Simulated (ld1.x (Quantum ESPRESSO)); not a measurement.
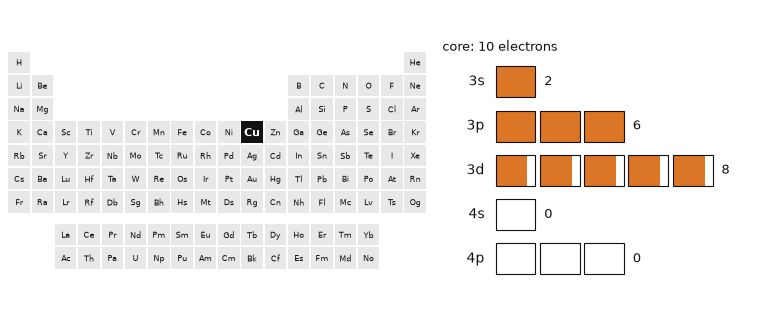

Left, the place of copper in the periodic table; right, the valence shells of the reference configuration: a box for each of the 2l + 1 orbitals, shaded by the share of the shell that is filled, with the electron count at the right.

Run report: Cu, pseudopotential generation (part 1 of 2)

- system: copper (Cu, Z = 29), core [Ne], reference valence 3s2 3p6 3d8 4s0 4p0 (an ion of charge +3), valence charge 19.
- method: PAW potential, LDA (PZ), scalar-relativistic, made with ld1.x (Quantum ESPRESSO) 7.5

## Input
```
 &input
   title='Cu', zed=29., rel=1, dft='PZ', iswitch=3,
   config='[Ar] 3d8 4s0 4p0',
   nld=3, rlderiv=1.55, eminld=-14.0, emaxld=5.0, deld=0.04
 /
 &inputp
   pseudotype=3, lpaw=.true., tm=.true., lloc=-2, rcloc=0.80,
   nlcc=.true., new_core_ps=.true., rcore=0.60,
   which_augfun='PSQ', rmatch_augfun_nc=.true.,
   file_pseudopw='Cu.UPF', file_wfcaegen='ae.wfc', file_wfcncgen='nc.wfc', file_beta='beta', file_chi='chi', file_wfcusgen='us.wfc'
 /
6
3S  1  0   2.00   0.00  0.95  1.42  0.0
4S  2  0   0.00   0.00  0.95  1.42  0.0
3P  2  1   6.00   0.00  1.00  1.30  0.0
4P  3  1   0.00   0.00  1.00  1.30  0.0
3D  3  2   8.00   0.00  0.80  1.05  0.0
3D  3  2   0.00  -2.95  0.80  1.05  0.0
 &test
   configts(1)='3s2 3p6 3d8 4s0 4p0'
 /
```

## Input of the test run
```
 &input
   title='Cu', zed=29., rel=1, dft='PZ', iswitch=2,
   config='[Ar] 3d8 4s0 4p0'
 /
 &test
   file_pseudo='Cu.UPF', nconf=10,
   configts(1)='3s2 3p6 3d8 4s0 4p0',
   configts(2)='3s2 3p6 3d10 4s1 4p0',
   configts(3)='3s2 3p6 3d10 4s0 4p0',
   configts(4)='3s2 3p6 3d9 4s0 4p0',
   configts(5)='3s2 3p6 3d7 4s0 4p0',
   configts(6)='3s1 3p6 3d10 4s1 4p0',
   configts(7)='3s2 3p6 3d10 4s0.5 4p0',
   configts(8)='3s2 3p6 3d9 4s2 4p0',
   configts(9)='3s2 3p6 3d8 4s0 4p0', lsdts(9)=1,
   configts(10)='3s2 3p6 3d10 4s1 4p0', lsdts(10)=1
 /
```

Hardware: 1 CPU thread, shared host.

Command:
```bash
ld1.x < Cu.in > Cu.out
```

## Output
```
     Program LD1 v.7.5
     --------------------------- All-electron run ----------------------------

     Cu
     scalar relativistic calculation

     atomic number is 29.00
     dft =PZ   lsd =0 sic =0 latt =0  beta=0.20 tr2=1.0E-14
     Exchange-correlation= PZ
                           (   1   1   0   0   0   0   0)
     mesh =1199 r(mesh) = 100.25372 a.u. xmin = -7.00 dx = 0.01250
     1 Ry =  13.60569312 eV, c = 137.03599908

     n l     nl                  e(Ry)          e(Ha)          e(eV)
     1 0     1S 1( 2.00)      -652.6764      -326.3382     -8880.1150
     2 0     2S 1( 2.00)       -81.4179       -40.7089     -1107.7469
     2 1     2P 1( 6.00)       -70.8314       -35.4157      -963.7103
     3 0     3S 1( 2.00)       -11.7713        -5.8856      -160.1564
     3 1     3P 1( 6.00)        -8.6527        -4.3263      -117.7258
     3 2     3D 1( 8.00)        -3.6195        -1.8098       -49.2460
     4 0     4S 1( 0.00)        -2.5449        -1.2724       -34.6246
     4 1     4P 1( 0.00)        -1.9121        -0.9560       -26.0151

     final scf error:  2.7E-15 reached in  21 iterations

     Etot =   -3299.411094 Ry,   -1649.705547 Ha,  -44890.774829 eV

     Ekin =    3347.381964 Ry,    1673.690982 Ha,   45543.451771 eV
     Encl =   -7862.779399 Ry,   -3931.389700 Ha, -106978.563601 eV
     Eh   =    1343.042833 Ry,     671.521416 Ha,   18273.028630 eV
     Exc  =    -127.056491 Ry,     -63.528246 Ha,   -1728.691629 eV

     normalization and overlap integrals

     s(1S/1S) =  1.000000  <r> =   0.0522  <r2> =    0.0037  r(max) =   0.0341
     s(2S/2S) =  1.000000  <r> =   0.2357  <r2> =    0.0655  r(max) =   0.1960
     s(2P/2P) =  1.000000  <r> =   0.2067  <r2> =    0.0524  r(max) =   0.1585
     s(3S/3S) =  1.000000  <r> =   0.7067  <r2> =    0.5765  r(max) =   0.6112
     s(3P/3P) =  1.000000  <r> =   0.7373  <r2> =    0.6404  r(max) =   0.6189
     s(3D/3D) =  1.000000  <r> =   0.8559  <r2> =    0.9325  r(max) =   0.5814
     s(4S/4S) =  1.000000  <r> =   2.0446  <r2> =    4.7225  r(max) =   1.8134
     s(4P/4P) =  1.000000  <r> =   2.3600  <r2> =    6.3228  r(max) =   2.0807

     ------------------------ End of All-electron run ------------------------

     --------------------- Generating PAW atomic setup --------------------

      Generating local potential from pseudized AE potential:
      Matching radius rcloc =   0.8000
      Enforcing V''(0)=0 (lloc=-2)

      Local pseudo, rcloc= 0.805 Estimated cut-off energy=    48.32 Ry

      Computing core charge for nlcc:

       r > 0.60 : true rho core
      Core charge pseudized with two Bessel functions
      Integrated core pseudo-charge :   1.20
      Wfc-us  3S rcutus= 1.430  Estimated cut-off energy=    27.78 Ry
      Wfc-us  4S rcutus= 1.430  Estimated cut-off energy=    57.80 Ry
      Wfc-us  3P rcutus= 1.294  Estimated cut-off energy=    50.89 Ry
      Wfc-us  4P rcutus= 1.294  Estimated cut-off energy=    96.91 Ry
      Wfc-us  3D rcutus= 1.059  Estimated cut-off energy=   102.82 Ry
      Wfc-us  3D rcutus= 1.059  Estimated cut-off energy=   106.68 Ry

     Required augmentation: PSQ   radius:    1.420000

     Q pseudized with Bessel functions
     Expected ecutrho=     631.5788 due to l1=  2   l2=  2

     Estimated PAW energy = -476.266883 Ryd

     The PAW screened D coefficients
     1.18972     8.82076     0.00000     0.00000     0.00000     0.00000
     8.82076     8.29597     0.00000     0.00000     0.00000     0.00000
     0.00000     0.00000    -3.64828     1.56137     0.00000     0.00000
     0.00000     0.00000     1.56137     0.39651     0.00000     0.00000
     0.00000     0.00000     0.00000     0.00000    -3.31972    -1.95541
     0.00000     0.00000     0.00000     0.00000    -1.95541    -1.14859

     The PAW descreened D coefficients (US)
     4.48724    -0.30689     0.00000     0.00000     0.00000     0.00000
    -0.30689    -8.70219     0.00000     0.00000     0.00000     0.00000
     0.00000     0.00000     4.83019    -0.86438     0.00000     0.00000
     0.00000     0.00000    -0.86438   -11.88027     0.00000     0.00000
     0.00000     0.00000     0.00000     0.00000     4.11779     2.63080
     0.00000     0.00000     0.00000     0.00000     2.63080     1.67747

     ------------------- End of pseudopotential generation -------------------

     --------------------------- All-electron run ----------------------------

     Cu
     scalar relativistic calculation

     atomic number is 29.00
     dft = SLA  PZ   NOGX NOGC   lsd =0 sic =0 latt =0  beta=0.20 tr2=1.0E-14
     Exchange-correlation=  SLA  PZ   NOGX NOGC
                           (   1   1   0   0   0   0   0)
     mesh =1199 r(mesh) = 100.25372 a.u. xmin = -7.00 dx = 0.01250
     1 Ry =  13.60569312 eV, c = 137.03599908

     n l     nl                  e(Ry)          e(Ha)          e(eV)
     1 0     1S 1( 2.00)      -652.6764      -326.3382     -8880.1150
     2 0     2S 1( 2.00)       -81.4179       -40.7089     -1107.7469
     2 1     2P 1( 6.00)       -70.8314       -35.4157      -963.7103
     3 0     3S 1( 2.00)       -11.7713        -5.8856      -160.1564
     3 1     3P 1( 6.00)        -8.6527        -4.3263      -117.7258
     3 2     3D 1( 8.00)        -3.6195        -1.8098       -49.2460
     4 0     4S 1( 0.00)        -2.5449        -1.2724       -34.6246
     4 1     4P 1( 0.00)        -1.9121        -0.9560       -26.0151

     final scf error:  2.7E-15 reached in  21 iterations

     Etot =   -3299.411094 Ry,   -1649.705547 Ha,  -44890.774829 eV

     Ekin =    3347.381964 Ry,    1673.690982 Ha,   45543.451771 eV
     Encl =   -7862.779399 Ry,   -3931.389700 Ha, -106978.563601 eV
     Eh   =    1343.042833 Ry,     671.521416 Ha,   18273.028630 eV
     Exc  =    -127.056491 Ry,     -63.528246 Ha,   -1728.691629 eV

     normalization and overlap integrals

     s(1S/1S) =  1.000000  <r> =   0.0522  <r2> =    0.0037  r(max) =   0.0341
     s(2S/2S) =  1.000000  <r> =   0.2357  <r2> =    0.0655  r(max) =   0.1960
     s(2P/2P) =  1.000000  <r> =   0.2067  <r2> =    0.0524  r(max) =   0.1585
     s(3S/3S) =  1.000000  <r> =   0.7067  <r2> =    0.5765  r(max) =   0.6112
     s(3P/3P) =  1.000000  <r> =   0.7373  <r2> =    0.6404  r(max) =   0.6189
     s(3D/3D) =  1.000000  <r> =   0.8559  <r2> =    0.9325  r(max) =   0.5814
     s(4S/4S) =  1.000000  <r> =   2.0446  <r2> =    4.7225  r(max) =   1.8134
     s(4P/4P) =  1.000000  <r> =   2.3600  <r2> =    6.3228  r(max) =   2.0807

     ------------------------ End of All-electron run ------------------------

     Computing logarithmic derivative in   1.55111
     Computing logarithmic derivative in   1.55111
     Computing the partial wave expansion
     R is outside the sphere for l=    0 j= 0.00
     R is outside the sphere for l=    0 j= 0.00
     R is outside the sphere for l=    1 j= 0.00
     R is outside the sphere for l=    1 j= 0.00
     R is outside the sphere for l=    2 j= 0.00
     R is outside the sphere for l=    2 j= 0.00

     ---------------------- Testing the pseudopotential ----------------------

     Cu
     scalar relativistic calculation

     atomic number is 29.00   valence charge is 19.00
     dft = SLA  PZ   NOGX NOGC   lsd =0 sic =0 latt =0  beta=0.20 tr2=1.0E-14
     mesh =1199 r(mesh) = 100.25372 xmin = -7.00 dx = 0.01250

     n l     nl             e AE (Ry)        e PS (Ry)    De AE-PS (Ry)
     1 0     3S   1( 2.00)      -11.77128      -11.77130        0.00002
     2 1     3P   1( 6.00)       -8.65268       -8.65270        0.00002
     3 2     3D   1( 8.00)       -3.61951       -3.61954        0.00003
     2 0     4S   1( 0.00)       -2.54486       -2.54487        0.00001
     3 1     4P   1( 0.00)       -1.91208       -1.91206       -0.00001

     eps = 1.4E-16  iter =  4

     Etot =   -3299.411094 Ry,   -1649.705547 Ha,  -44890.774829 eV
     Etotps =  -476.266973 Ry,    -238.133487 Ha,   -6479.942282 eV

     Ekin =     434.853415 Ry,     217.426708 Ha,    5916.482121 eV
     Encl =   -1079.731595 Ry,    -539.865797 Ha,  -14690.496731 eV
     Ehrt =     295.667660 Ry,     147.833830 Ha,    4022.763446 eV
     Ecxc =    -127.056454 Ry,     -63.528227 Ha,   -1728.691119 eV
     (Ecc =      -2.672383 Ry,      -1.336192 Ha,     -36.359627 eV)

     ---------------------- End of pseudopotential test ----------------------
```

## Output of the test run (extracts)
```
     ---------------------- Testing the pseudopotential ----------------------

     Cu
     scalar relativistic calculation

     atomic number is 29.00   valence charge is 19.00
     dft =SLA  PZ   NOGX NOGC   lsd =0 sic =0 latt =0  beta=0.20 tr2=1.0E-14
     mesh =1199 r(mesh) = 100.25372 xmin = -7.00 dx = 0.01250

     n l     nl             e AE (Ry)        e PS (Ry)    De AE-PS (Ry)
     1 0     3S   1( 2.00)      -11.77128      -11.77130        0.00002
     2 1     3P   1( 6.00)       -8.65268       -8.65270        0.00002
     3 2     3D   1( 8.00)       -3.61951       -3.61954        0.00003
     2 0     4S   1( 0.00)       -2.54486       -2.54487        0.00001
     3 1     4P   1( 0.00)       -1.91208       -1.91206       -0.00001

     eps = 1.4E-16  iter =  4

     Etot =   -3299.411094 Ry,   -1649.705547 Ha,  -44890.774829 eV
     Etotps =  -476.266973 Ry,    -238.133487 Ha,   -6479.942282 eV

     Ekin =     434.853415 Ry,     217.426708 Ha,    5916.482121 eV
     Encl =   -1079.731595 Ry,    -539.865797 Ha,  -14690.496731 eV
     Ehrt =     295.667660 Ry,     147.833830 Ha,    4022.763446 eV
     Ecxc =    -127.056454 Ry,     -63.528227 Ha,   -1728.691119 eV
     (Ecc =      -2.672383 Ry,      -1.336192 Ha,     -36.359627 eV)

     ---------------------- End of pseudopotential test ----------------------

     ---------------------- Testing the pseudopotential ----------------------

     Cu
     scalar relativistic calculation

     atomic number is 29.00   valence charge is 19.00
     dft =SLA  PZ   NOGX NOGC   lsd =0 sic =0 latt =0  beta=0.20 tr2=1.0E-14
     mesh =1199 r(mesh) = 100.25372 xmin = -7.00 dx = 0.01250

     n l     nl             e AE (Ry)        e PS (Ry)    De AE-PS (Ry)
     1 0     3S   1( 2.00)       -8.38991       -8.38491       -0.00500  !
     2 1     3P   1( 6.00)       -5.29424       -5.28797       -0.00628  !
     3 2     3D   1(10.00)       -0.39133       -0.38993       -0.00140
     2 0     4S   1( 1.00)       -0.35756       -0.35767        0.00011
     3 1     4P   1( 0.00)       -0.05769       -0.06906        0.01136  !

     eps = 2.5E-15  iter = 27

     Etot =   -3304.518170 Ry,   -1652.259085 Ha,  -44960.260135 eV
     Etotps =  -481.366256 Ry,    -240.683128 Ha,   -6549.321565 eV
     dEtot_ae =      -5.107076 Ry
     dEtot_ps =      -5.099283 Ry,   Delta E=      -0.007793 Ry

     Ekin =     443.441531 Ry,     221.720766 Ha,    6033.329392 eV
     Encl =   -1148.210028 Ry,    -574.105014 Ha,  -15622.193277 eV
     Ehrt =     353.277900 Ry,     176.638950 Ha,    4806.590688 eV
     Ecxc =    -129.875660 Ry,     -64.937830 Ha,   -1767.048369 eV
     (Ecc =      -2.672383 Ry,      -1.336192 Ha,     -36.359627 eV)

     ---------------------- End of pseudopotential test ----------------------

     ---------------------- Testing the pseudopotential ----------------------

     Cu
     scalar relativistic calculation

     atomic number is 29.00   valence charge is 19.00
     dft =SLA  PZ   NOGX NOGC   lsd =0 sic =0 latt =0  beta=0.20 tr2=1.0E-14
     mesh =1199 r(mesh) = 100.25372 xmin = -7.00 dx = 0.01250

     n l     nl             e AE (Ry)        e PS (Ry)    De AE-PS (Ry)
     1 0     3S   1( 2.00)       -9.02829       -9.02187       -0.00642  !
     2 1     3P   1( 6.00)       -5.93481       -5.92718       -0.00763  !
     3 2     3D   1(10.00)       -1.02947       -1.02663       -0.00284
     2 0     4S   1( 0.00)       -0.89362       -0.89290       -0.00072
     3 1     4P   1( 0.00)       -0.48749       -0.50453        0.01704  !

     eps = 1.6E-15  iter = 20

     Etot =   -3303.898252 Ry,   -1651.949126 Ha,  -44951.825730 eV
     Etotps =  -480.746525 Ry,    -240.373262 Ha,   -6540.889683 eV
     dEtot_ae =      -4.487158 Ry
     dEtot_ps =      -4.479551 Ry,   Delta E=      -0.007607 Ry

     Ekin =     442.680443 Ry,     221.340222 Ha,    6022.974262 eV
     Encl =   -1135.327810 Ry,    -567.663905 Ha,  -15446.921780 eV
     Ehrt =     341.443527 Ry,     170.721764 Ha,    4645.575849 eV
     Ecxc =    -129.542685 Ry,     -64.771342 Ha,   -1762.518015 eV
     (Ecc =      -2.672383 Ry,      -1.336192 Ha,     -36.359627 eV)

     ---------------------- End of pseudopotential test ----------------------

     ---------------------- Testing the pseudopotential ----------------------

     Cu
     scalar relativistic calculation

     atomic number is 29.00   valence charge is 19.00
     dft =SLA  PZ   NOGX NOGC   lsd =0 sic =0 latt =0  beta=0.20 tr2=1.0E-14
     mesh =1199 r(mesh) = 100.25372 xmin = -7.00 dx = 0.01250

     n l     nl             e AE (Ry)        e PS (Ry)    De AE-PS (Ry)
     1 0     3S   1( 2.00)      -10.27453      -10.26695       -0.00758  !
     2 1     3P   1( 6.00)       -7.17126       -7.16324       -0.00801  !
     3 2     3D   1( 9.00)       -2.20362       -2.19843       -0.00518  !
     2 0     4S   1( 0.00)       -1.65738       -1.65548       -0.00190
     3 1     4P   1( 0.00)       -1.13097       -1.13308        0.00211

     eps = 3.7E-15  iter = 11

     Etot =   -3302.304289 Ry,   -1651.152145 Ha,  -44930.138757 eV
     Etotps =  -479.156830 Ry,    -239.578415 Ha,   -6519.260793 eV
     dEtot_ae =      -2.893195 Ry
     dEtot_ps =      -2.889857 Ry,   Delta E=      -0.003338 Ry

     Ekin =     440.081817 Ry,     220.040908 Ha,    5987.618147 eV
     Encl =   -1110.860414 Ry,    -555.430207 Ha,  -15114.025891 eV
     Ehrt =     320.099024 Ry,     160.049512 Ha,    4355.169091 eV
     Ecxc =    -128.477258 Ry,     -64.238629 Ha,   -1748.022140 eV
     (Ecc =      -2.672383 Ry,      -1.336192 Ha,     -36.359627 eV)

     ---------------------- End of pseudopotential test ----------------------

     ---------------------- Testing the pseudopotential ----------------------

     Cu
     scalar relativistic calculation

     atomic number is 29.00   valence charge is 19.00
     dft =SLA  PZ   NOGX NOGC   lsd =0 sic =0 latt =0  beta=0.20 tr2=1.0E-14
     mesh =1199 r(mesh) = 100.25372 xmin = -7.00 dx = 0.01250

     n l     nl             e AE (Ry)        e PS (Ry)    De AE-PS (Ry)
     1 0     3S   1( 2.00)      -13.46616      -25.19499       11.72883  !
     2 1     3P   1( 6.00)      -10.32851       -3.80517       -6.52333  !
     3 2     3D   1( 7.00)       -5.23669       -1.27520       -3.96148  !
     2 0     4S   1( 0.00)       -3.53710       -3.53710        0.00000
     3 1     4P   1( 0.00)       -2.80922       -2.80922        0.00000

     eps = 6.1E-15  iter = 35

     Etot =   -3294.998900 Ry,   -1647.499450 Ha,  -44830.743872 eV
     Etotps =  -167.668938 Ry,     -83.834469 Ha,   -2281.252122 eV
     dEtot_ae =       4.412194 Ry
     dEtot_ps =     308.598035 Ry,   Delta E=    -304.185841 Ry

     Ekin =     -82.147439 Ry,     -41.073719 Ha,   -1117.672840 eV
     Encl =       0.000000 Ry,       0.000000 Ha,       0.000000 eV
     Ehrt =       0.000000 Ry,       0.000000 Ha,       0.000000 eV
     Ecxc =     -85.521500 Ry,     -42.760750 Ha,   -1163.579282 eV
     (Ecc =      -2.672383 Ry,      -1.336192 Ha,     -36.359627 eV)

     ---------------------- End of pseudopotential test ----------------------

     ---------------------- Testing the pseudopotential ----------------------

     Cu
     scalar relativistic calculation

     atomic number is 29.00   valence charge is 19.00
     dft =SLA  PZ   NOGX NOGC   lsd =0 sic =0 latt =0  beta=0.20 tr2=1.0E-14
     mesh =1199 r(mesh) = 100.25372 xmin = -7.00 dx = 0.01250

     n l     nl             e AE (Ry)        e PS (Ry)    De AE-PS (Ry)
     1 0     3S   1( 1.00)       -9.56788       -9.56289       -0.00498
     2 1     3P   1( 6.00)       -6.46102       -6.45577       -0.00525  !
     3 2     3D   1(10.00)       -1.48135       -1.47780       -0.00355
     2 0     4S   1( 1.00)       -1.03068       -1.03008       -0.00059
     3 1     4P   1( 0.00)       -0.58330       -0.58655        0.00325

     eps = 5.5E-15  iter = 15

     Etot =   -3295.571326 Ry,   -1647.785663 Ha,  -44838.532131 eV
     Etotps =  -472.422785 Ry,    -236.211393 Ha,   -6427.639442 eV
     dEtot_ae =       3.839767 Ry
     dEtot_ps =       3.844188 Ry,   Delta E=      -0.004420 Ry

     Ekin =     431.216264 Ry,     215.608132 Ha,    5866.996156 eV
     Encl =   -1107.754975 Ry,    -553.877488 Ha,  -15071.774250 eV
     Ehrt =     332.622498 Ry,     166.311249 Ha,    4525.559638 eV
     Ecxc =    -128.506572 Ry,     -64.253286 Ha,   -1748.420987 eV
     (Ecc =      -2.672383 Ry,      -1.336192 Ha,     -36.359627 eV)

     ---------------------- End of pseudopotential test ----------------------

     ---------------------- Testing the pseudopotential ----------------------

     Cu
     scalar relativistic calculation

     atomic number is 29.00   valence charge is 19.00
     dft =SLA  PZ   NOGX NOGC   lsd =0 sic =0 latt =0  beta=0.20 tr2=1.0E-14
     mesh =1199 r(mesh) = 100.25372 xmin = -7.00 dx = 0.01250

     n l     nl             e AE (Ry)        e PS (Ry)    De AE-PS (Ry)
     1 0     3S   1( 2.00)       -8.69369       -8.68800       -0.00569  !
     2 1     3P   1( 6.00)       -5.59907       -5.59213       -0.00694  !
     3 2     3D   1(10.00)       -0.69563       -0.69356       -0.00207
     2 0     4S   1( 0.50)       -0.61713       -0.61683       -0.00030
     3 1     4P   1( 0.00)       -0.26113       -0.27605        0.01492  !

     eps = 4.6E-15  iter = 22

     Etot =   -3304.275454 Ry,   -1652.137727 Ha,  -44956.957823 eV
     Etotps =  -481.123536 Ry,    -240.561768 Ha,   -6546.019181 eV
     dEtot_ae =      -4.864360 Ry
     dEtot_ps =      -4.856562 Ry,   Delta E=      -0.007798 Ry

     Ekin =     443.153522 Ry,     221.576761 Ha,    6029.410824 eV
     Encl =   -1142.133770 Ry,    -571.066885 Ha,  -15539.521580 eV
     Ehrt =     347.569808 Ry,     173.784904 Ha,    4728.928150 eV
     Ecxc =    -129.713096 Ry,     -64.856548 Ha,   -1764.836574 eV
     (Ecc =      -2.672383 Ry,      -1.336192 Ha,     -36.359627 eV)

     ---------------------- End of pseudopotential test ----------------------
```

(Continued in part 2.) Outcome of the run: generated, but the overlap operator is not positive, so unusable.

The run behind this took 2.3 s of wall time on one thread (processor not recorded).
